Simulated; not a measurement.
FH₃N₃Si (SMILES N[Si]1(F)[N]N1) (doublet)

```csv
atom,x (Å),y (Å),z (Å)
F,0.5353,-1.2496,-0.6896
N,1.1026,-0.4271,1.7255
N,-1.8199,-1.0043,1.0043
N,-1.1985,-2.2532,1.3358
Si,-0.1090,-1.1052,0.7809
H,1.9996,-0.1537,1.3487
H,0.9708,-0.1898,2.6988
H,-1.7560,-3.0802,1.5053
```

Geometry: PBE0-D3(BJ)/pcseg-1.

Computed with isolated molecule in a Gaussian basis; Kohn-Sham density functional theory, functional PBE0.

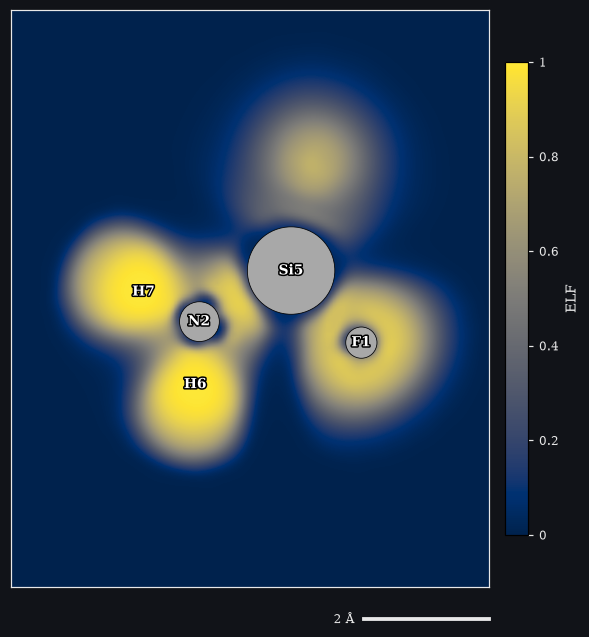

Figure 1. Electron localisation function on the plane of atoms Si5, N2 and H7. Grey discs cover the atomic cores.

Question: Interpret the plot.

Answer: Atoms in the plane: F, N, Si and H. Si–F (1.61 Å): the ELF peaks at about 0.85 in the valence shell of F, 0.6 Å from its nucleus, and is about 0.50 at the midpoint. Si–N (1.68 Å): the ELF peaks at about 0.90 between the atoms, as expected for a polar covalent bond. N–H (1.01 Å): the ELF climbs to about 1 towards the hydrogen, as it does in any bond to H: a covalent bond by its length. The ELF also peaks beside F1, away from the bonds: non-bonding electrons, paired or unpaired.

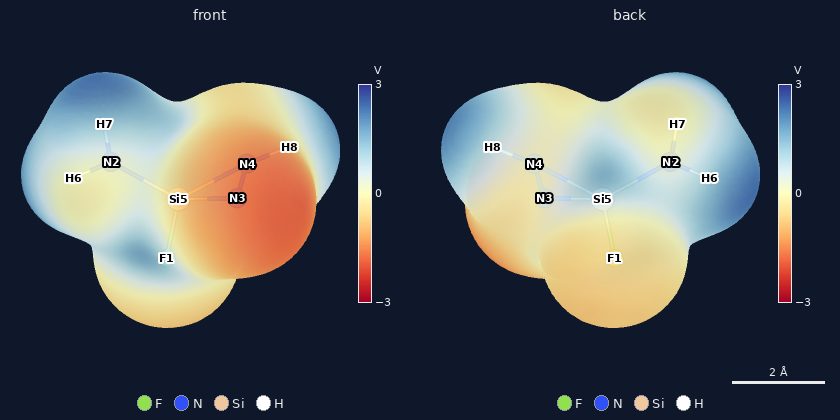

Figure 2. The electrostatic potential painted on the density surface at 0.002 e/bohr³, seen from the front and from behind; the colour scale runs from red (negative) to blue (positive).

Question: Where is the surface potential most negative and most positive?

Answer: The most negative region (about −2.0 V) lies over N3, the most positive (about +2.4 V) over H6 and H7. N3 is a likely acceptor of a hydrogen bond.

Question: What dipole moment does the calculation give?

Answer: Its dipole moment is 3.24 D.

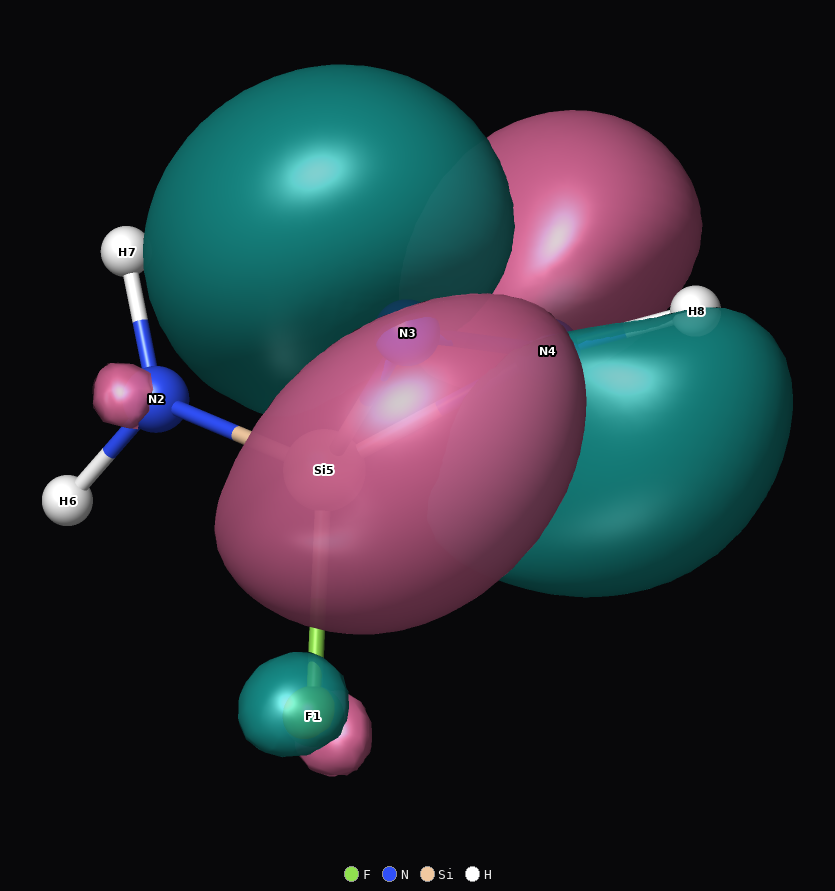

Figure 3. One frontier orbital at ±0.08 Å⁻³ᐟ² (teal and pink are the two phases), seen at a tilt.

Question: Which orbital is it: HOMO (β) or LUMO (β)?

Answer: The LUMO (β), at −1.27 eV. By Hirshfeld shares it lies mainly on N3 (about 50 %) and N4 (about 30 %); π-antibonding (π*) across N3–N4.

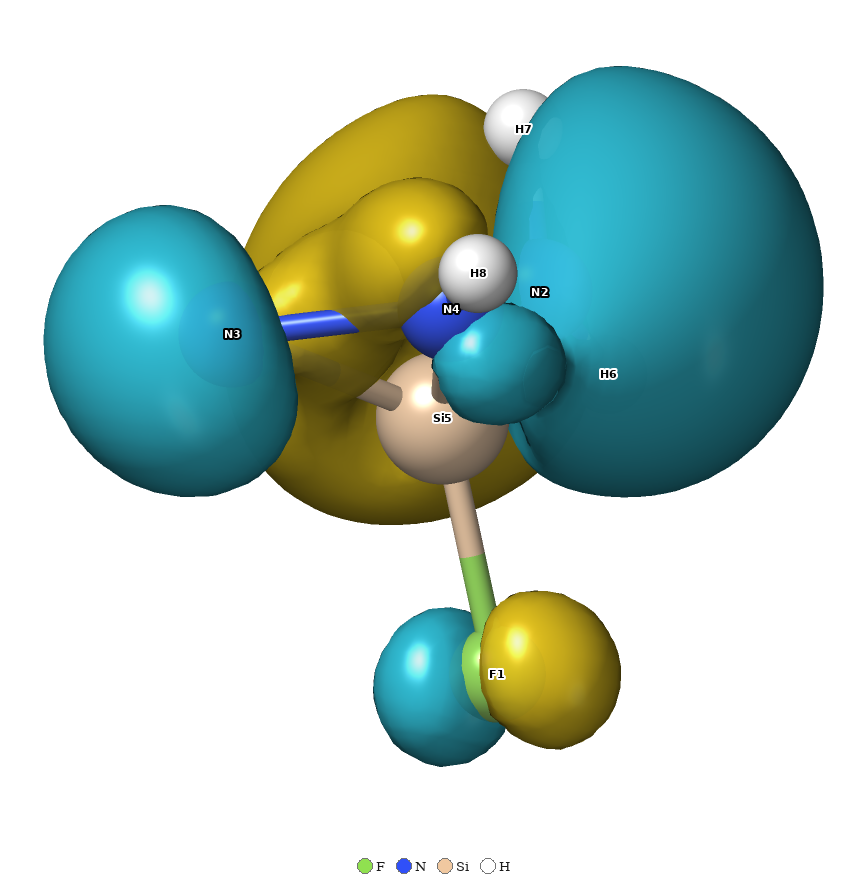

Figure 4. The HOMO−1 (β) at ±0.08 Å⁻³ᐟ² (yellow and cyan are the two phases), seen at an oblique angle.

Question: What is the character of this orbital?

Answer: It lies mainly on N2 (about 60 %), Si5 (about 15 %) and N3 (about 10 %). Its energy is −9.02 eV.

Timing: the run behind this (8 atoms in its input) took 4.8 s of wall time on 2 threads of Intel Xeon 6975P-C (Granite Rapids). Launch command: `dft run input.yaml --threads 2 --pin off --max-ram 4350MiB --events-out events.jsonl --progress --plain --runs-dir runs`. The host was shared with other jobs. The program was a development build.
